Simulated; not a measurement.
# ZrSeS (slab): what the fields show

Input file:

```
crystal:
  lattice:
    - [3.7015346297, 0.0, 0.0]
    - [-1.8507673148, 3.2056230224, 0.0]
    - [0.0, 0.0, 23.5961113488]
  atoms:
    - { symbol: Zr, position: [0.0, 0.0, 0.2605226801] }
    - { symbol: S, position: [0.3333333333, 0.6666666667, 0.3198855762] }
    - { symbol: Se, position: [0.6666666667, 0.3333333333, 0.1907093899] }
    - { symbol: Zr, position: [0.0, 0.0, 0.5398681584] }
    - { symbol: S, position: [0.3333333333, 0.6666666667, 0.4805052624] }
    - { symbol: Se, position: [0.6666666667, 0.3333333333, 0.6096814486] }
basis:
  ecutwfc: 420
kpoints:
  mp_grid: { grid: [9, 9, 1] }
hamiltonian:
  xc: pbe
  dispersion: d3bj
scf:
  occupations: { method: gaussian, width: 0.05 }
output:
  forces: true
  eigenvalues: true
  write_density: true
  write_potential: true
  elf: true
  volumetric_format: npy
efield:
  axis: 3
  dipole_correction: true
  ramp_width: 0.04
```

Run with:

```sh
dft run input.yaml --threads 1 --pin off --max-ram 3072MiB --backend cpu --events-out ev --progress --plain --runs-dir out
```

Level of theory: DFT PBE+D3(BJ), scalar-relativistic, plane waves, PAW.

In a PAW calculation such maps are meaningful between the atoms, not at the nuclei.

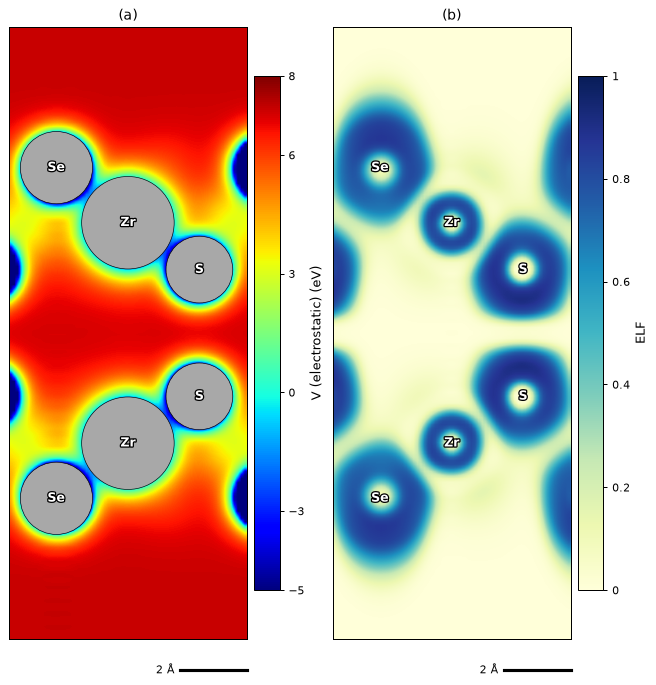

Figure 1. (a) electrostatic potential energy of an electron; (b) electron localisation function on the (110) plane of the calculation cell, a cut from vacuum to vacuum. Grey discs cover the atomic cores in the potential map.

Interpret the plot.

The plane passes through Zr, S and Se nuclei. Zr–S (2.56 Å): the ELF peaks at about 0.85 in the valence shell of S, 0.8 Å from its nucleus, and is about 0.40 at the midpoint. Zr–Se (2.70 Å): the ELF is about 0.45 at the midpoint. The features right at Zr lie inside the PAW spheres, where the map follows smoothed inner orbitals and isn't to be read closely. Outside the cores the potential energy rises away from the atoms and is highest in the vacuum; its zero is arbitrary.

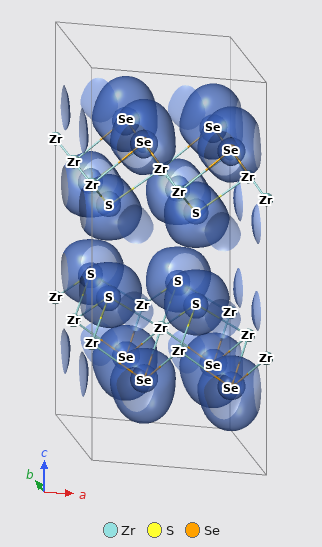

Figure 2. Isosurface of the electron localisation function at 0.65 (blue), seen slightly off an axis. Core shells and regions of very low density are left out. Sticks mark near contacts.

Identify the bonds, lone pairs and shells in this picture.

The ELF exceeds this value in two regions wrapped around S (the valence shell of each) and two regions wrapped around Se (the valence shell of each), counted in one cell of 6 atoms. Counts are for one cell; the picture repeats the cell along the surface.

Metal or insulator at this level of theory?

It is gapped, with a Kohn–Sham gap of 0.55 eV on the k-point mesh, an upper bound to the gap of this method.

Timing: the PBE+D3(BJ) single point behind this (6 atoms in its input) took 6.5 s on one thread of AMD EPYC 9R45 (Zen 5), with a peak memory of 0.51 GiB. The host was shared, and the program was a development build.
